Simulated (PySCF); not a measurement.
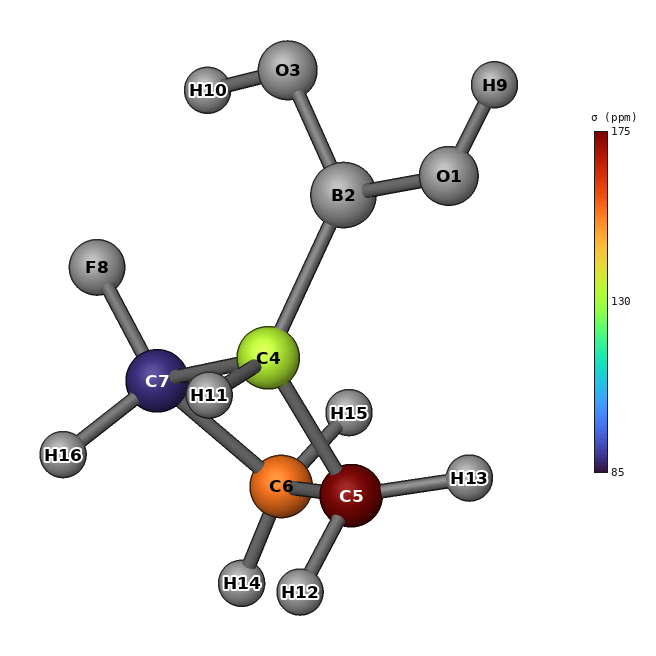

Atoms are coloured by their isotropic NMR shieldings (C only, the others grey). Geometry: a frame of a GFN2-xTB molecular-dynamics simulation, not a minimum. Properties computed with GIAO PBE0/pcSseg-1 NMR shielding, non-relativistic, gas phase (PySCF 2.14.0).

Which C atom is the most shielded (lowest chemical shift)?

C5 (174.5 ppm).

Which C atom is the least shielded (highest chemical shift)?

C7 (88.6 ppm).

How wide is the range of C shifts?

85.9 ppm.

List the isotropic NMR shieldings of the C atoms.

| atom | σ (ppm) |
| --- | --- |
| C4 | 133.0 |
| C5 | 174.5 |
| C6 | 153.8 |
| C7 | 88.6 |

The PBE0/pcSseg-1 NMR shielding run behind this (16 atoms in its input) took 64 s of wall time on one thread (processor not recorded).
